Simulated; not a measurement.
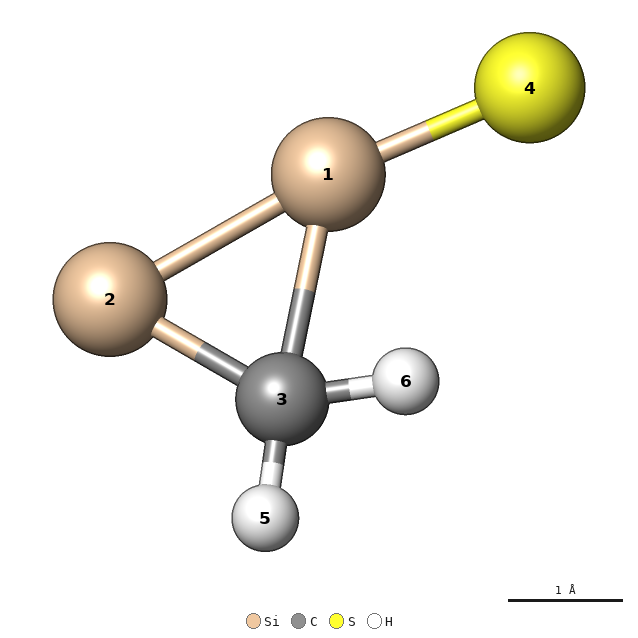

The atoms are numbered. The geometry was computed by an optimisation with PBE0-D4/def2-TZVP. No frequency run is at hand to confirm it as a minimum.

List the bonds and their lengths.

```json
{"bond": "Si1–Si2", "length (Å)": "2.224"}
{"bond": "Si1–C3", "length (Å)": "2.086"}
{"bond": "Si1–S4", "length (Å)": "1.940"}
{"bond": "Si2–C3", "length (Å)": "1.820"}
{"bond": "C3–H5", "length (Å)": "1.094"}
{"bond": "C3–H6", "length (Å)": "1.106"}
```

The PBE0-D4/def2-TZVP run behind this (6 atoms in its input) took 65 s on 2 threads of Arm Neoverse N1. The host was shared, and the program was a development build.
